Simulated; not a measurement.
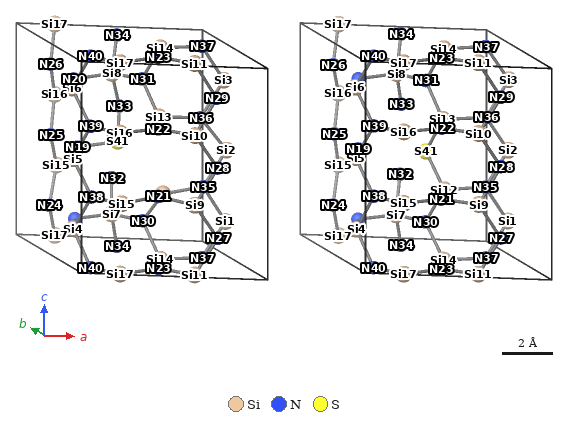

Two geometries of a defect cell of composition Si17N23S (cell charge +1), drawn at one scale. One is the start of a relaxation, the other its converged end. The picture is a ball-and-stick view of the cell of the calculation (origin shifted), seen slightly off an axis.

Level of theory: DFT, PBEsol, PAW, plane waves. (plane-wave cutoff 420 eV; k-point mesh 1 × 1 × 1; mesh shifted by (0.25, 0.25, 0.25); no spin polarisation; atoms relaxed in a fixed cell; force threshold 0.03 eV/Å; at most 80 steps)

**Which of the two is the end point?**

The left one is the relaxed one. Over 14 accepted moves (16 points after the start) the energy falls by 7.250 eV per cell of the calculation. Largest force component: 13 eV/Å at the start, 0.028 eV/Å at the end. The line search rejected the trial steps at points 11, 15 of the run. The S atom moves most: 1.31 Å along [−3 3 1]. By element the largest moves are S 1.31 Å, N 0.36 Å, Si 0.21 Å. The cell doesn't change. Near-neighbour distances that change, for instance: S–Si 1.735 → 2.991 Å, N–S 2.802 → 1.668 Å, N–S 2.771 → 1.712 Å, S–Si 1.757 → 2.672 Å. New bonds form: N–S (2.77 → 1.71 Å), N–S (2.80 → 1.67 Å). Bonds break: S–Si (1.74 → 2.99 Å), S–Si (1.76 → 2.67 Å). Among the angles between lasting bonds that change: N–Si–N 109.0° → 119.3°, Si–N–Si 120.8° → 129.5°, Si–N–Si 123.7° → 132.3°.

Limits of the set-up: the periodic images lie only 7.6 Å apart, so the values are limited by the cell's size; the cell is charged, on a uniform background, and energies carry no finite-size correction.

Timing: a run of the PBEsol relaxation behind this (41 atoms in its input) took 43 s of wall time on 7 threads of Arm Neoverse V2. The command was `dft run in.yaml --threads 7 --pin off --max-ram 13300MiB --runs-dir r --events-out ev --progress --plain`. The host was shared, and the program was a development build.
